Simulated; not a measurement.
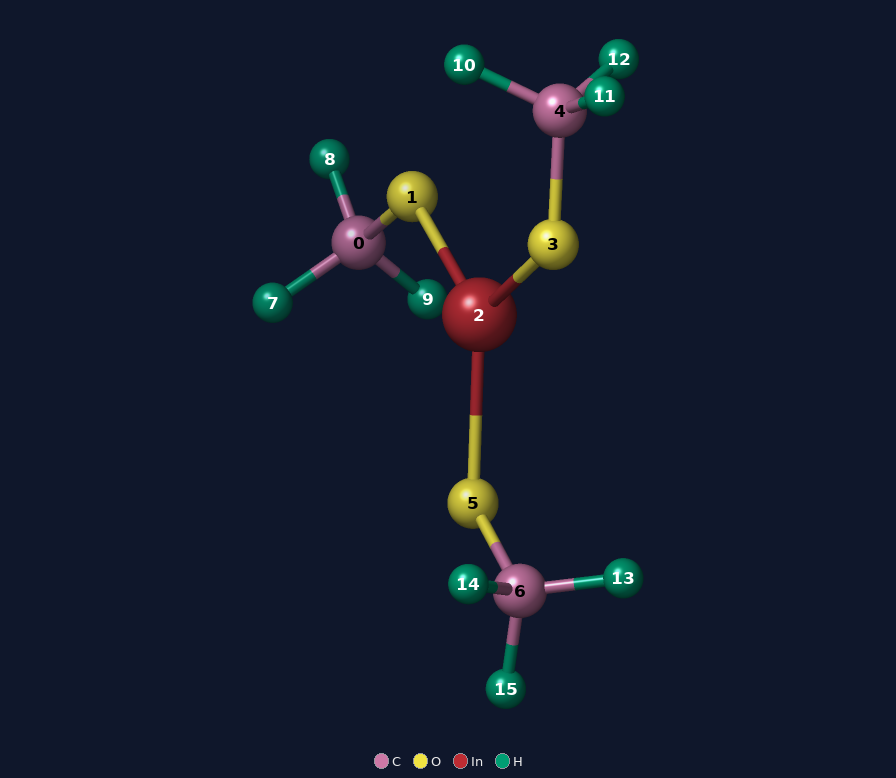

The picture shows the input geometry. Atoms are numbered from 0, in the order of the input.

Input:

```yaml
crystal:
  periodic: [false, false, false]
  atoms:
    - {symbol: C, position_ang: [2.019199, -0.379292, 2.140849]}
    - {symbol: O, position_ang: [1.766378, -0.444029, 0.757592]}
    - {symbol: In, position_ang: [0.000813, -0.000025, 0.000615]}
    - {symbol: O, position_ang: [-0.294957, -0.111330, -1.945550]}
    - {symbol: C, position_ang: [0.725814, -0.504753, -2.831364]}
    - {symbol: O, position_ang: [-1.470003, 0.557892, 1.189326]}
    - {symbol: C, position_ang: [-2.745234, 0.883925, 0.690368]}
    - {symbol: H, position_ang: [1.391601, -1.069062, 2.719184]}
    - {symbol: H, position_ang: [3.064316, -0.660792, 2.306805]}
    - {symbol: H, position_ang: [1.875171, 0.627747, 2.552193]}
    - {symbol: H, position_ang: [1.087048, -1.522515, -2.637047]}
    - {symbol: H, position_ang: [0.318006, -0.484152, -3.847369]}
    - {symbol: H, position_ang: [1.592539, 0.167706, -2.805692]}
    - {symbol: H, position_ang: [-2.724760, 1.732845, -0.004617]}
    - {symbol: H, position_ang: [-3.227104, 0.042923, 0.175926]}
    - {symbol: H, position_ang: [-3.378825, 1.162904, 1.538760]}
basis:
  gaussian: {orbitals: def2-SVP}
hamiltonian: {xc: {name: r2SCAN}, dispersion: rvv10}
md: {timestep: 0.5 fs, n_steps: 20, ensemble: nve, temperature: 700, initial_velocities: maxwell_boltzmann, seed: 370}
```

Command:

```sh
dft run in.yaml --threads 2 --pin off --events-out ev --progress --plain --max-ram 20480MiB --backend cpu
```

Output (its end):

```
mean field -14558.34656227 eV, -535.0093681615 hartree, gradient 1.9e-5 eV, S^2 0.000000; 1 other end points of the search recorded, 0 dependent functions left out
the calculation of the forces begins
reference -14558.34657914 eV, -535.0093687818 hartree; 36, 36 occupied and 119, 119 virtual orbitals, 1741 factors
md step    20: t =    10.00 fs  T =   440.2 K  F+E_penalty+E_count = -14558.34656227 eV  E_kin = 0.796665 eV  conserved = -14557.54989722 eV  (32 SCF iters)
Total energy: -14558.34657914 eV, -535.0093687818 hartree
Atom 0 at     2.078468    -0.409786     2.169359 Å, force     0.516198    -1.376460     1.288905 eV/Å
Atom 1 at     1.736603    -0.407146     0.855973 Å, force    -0.524754     0.051741    -1.779441 eV/Å
Atom 2 at    -0.001872     0.004660    -0.011159 Å, force     0.631767    -0.258679    -0.327923 eV/Å
Atom 3 at    -0.372515    -0.123423    -1.960820 Å, force     0.695124    -0.174057    -0.571890 eV/Å
Atom 4 at     0.736306    -0.491749    -2.820689 Å, force    -2.607507    -0.817753     0.452501 eV/Å
Atom 5 at    -1.454257     0.537436     1.167125 Å, force    -0.310409    -0.316951     0.805271 eV/Å
Atom 6 at    -2.711638     0.851793     0.676513 Å, force     1.633920     3.906767    -0.848930 eV/Å
Atom 7 at     1.506298    -1.125076     2.833212 Å, force    -0.035572     0.602589    -0.374464 eV/Å
Atom 8 at     3.096381    -0.812382     2.186829 Å, force     0.565498    -0.100049     0.330664 eV/Å
Atom 9 at     2.143295     0.564837     2.642550 Å, force    -0.282896     0.736585     0.349281 eV/Å
Atom 10 at     1.111090    -1.478031    -2.551937 Å, force     0.391346    -0.443089     0.005277 eV/Å
Atom 11 at     0.345914    -0.544617    -3.847806 Å, force     0.009132     0.022835    -0.099434 eV/Å
Atom 12 at     1.499323     0.224480    -2.777294 Å, force     1.687188     1.354348    -0.011848 eV/Å
Atom 13 at    -2.665177     1.738725    -0.073970 Å, force    -0.018778    -1.032775     0.599995 eV/Å
Atom 14 at    -3.255118     0.120502     0.183316 Å, force    -1.265519    -2.297586    -0.966739 eV/Å
Atom 15 at    -3.256122     1.298036     1.475784 Å, force    -1.084736     0.142536     1.148776 eV/Å
Dipole moment:     0.087164    -0.026979    -0.131122 e Å
```

The calculation finished and met its thresholds.

The run behind this (16 atoms in its input) took 2.9 min on 2 threads of AMD EPYC 7R13. The host was shared, so the time is rough. The program was a development build.
